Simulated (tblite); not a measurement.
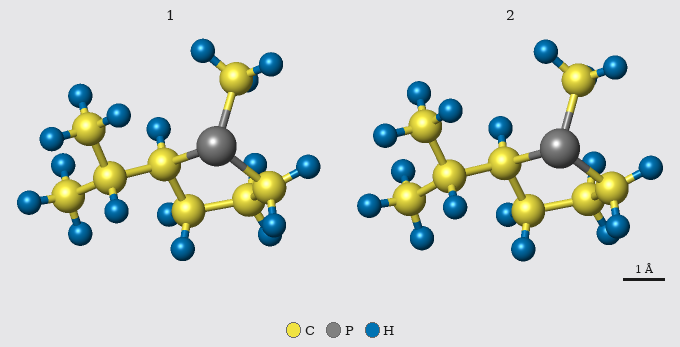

Two geometries of C8H17P, drawn at one scale. One is the start of a relaxation, the other its converged end. A ball-and-stick model, seen at a tilt.

Level of theory: GFN2-xTB geometry optimisation, gas phase in tblite 0.8.0. 

Q: Which geometry has the lower energy?

A: Structure 1 is the relaxed one. The largest move after the best rigid fit is that of an H atom, 0.24 Å. By element the largest moves are H 0.24 Å, C 0.13 Å, P 0.10 Å. Near-neighbour distances that change, for instance: C–P 1.914 → 1.892 Å, C–P 1.833 → 1.855 Å, C–H 1.114 → 1.096 Å, C–C 1.549 → 1.532 Å. Among the angles between lasting bonds that change: C–C–P 103.0° → 106.1°, C–C–H 112.8° → 110.2°, C–C–H 111.6° → 109.4°. Over 83 geometry steps the energy falls by 0.112 eV.
